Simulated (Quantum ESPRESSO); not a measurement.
# SnO₂, SnS₂ and SnSe₂: how the bands change down the column

SnO₂, SnS₂ and SnSe₂ in single layers of one structure, each from a PBE calculation by Quantum ESPRESSO. They differ in one element alone, O, S and Se, which stand in one column of the periodic table. Each panel has its zero at its own valence-band top.

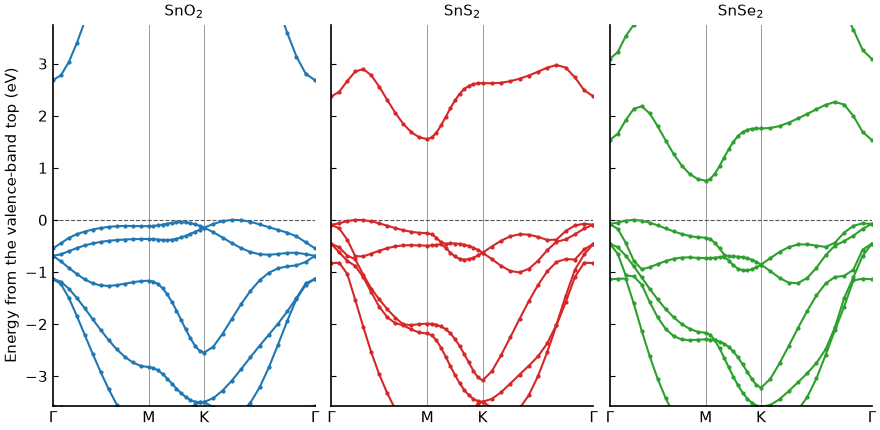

```
compound  a (Å)  gap on the path (eV)      kind                                     valence top  conduction bottom
    SnO₂   3.21                  2.68  indirect  between K and Γ (about 25 % of the way from K)                  Γ
    SnS₂   3.68                  1.55  indirect  between Γ and M (about 25 % of the way from Γ)                  M
   SnSe₂   3.84                  0.75  indirect  between Γ and M (about 25 % of the way from Γ)                  M
```

From SnO₂ to SnSe₂ the gap falls at each step, from 2.68 to 0.75 eV. All three gaps are indirect on this path. Spin–orbit coupling is left out, which matters most for the heaviest of them.

Wall times in the study that this comes from, which may hold more runs than are used here (Quantum ESPRESSO's pw.x, PBE, 3 atoms, cutoff 40 Ry), on shared hosts:

| run | formula | k-mesh | hardware | wall time |
| --- | --- | --- | --- | --- |
| SCF | SnO2 | 12×12×1 | 4 MPI ranks of Intel Xeon Platinum 8488C (Sapphire Rapids) | 7.8 s |
| bands at fixed density | SnO2 | – | 4 MPI ranks of Intel Xeon Platinum 8488C (Sapphire Rapids) | 8.4 s |
| SCF | SnS2 | 12×12×1 | 4 MPI ranks of Intel Xeon at 2.70GHz | 15 s |
| bands at fixed density | SnS2 | – | 4 MPI ranks of Intel Xeon at 2.70GHz | 19 s |
| SCF | SnSe2 | 12×12×1 | 4 MPI ranks of Arm Neoverse V1 | 19 s |
| bands at fixed density | SnSe2 | – | 4 MPI ranks of Arm Neoverse V1 | 33 s |

Each time is that of one step. Some steps read the files of earlier runs, which need not all be listed here.

[This study's Quantum ESPRESSO runs used version 7.5.]
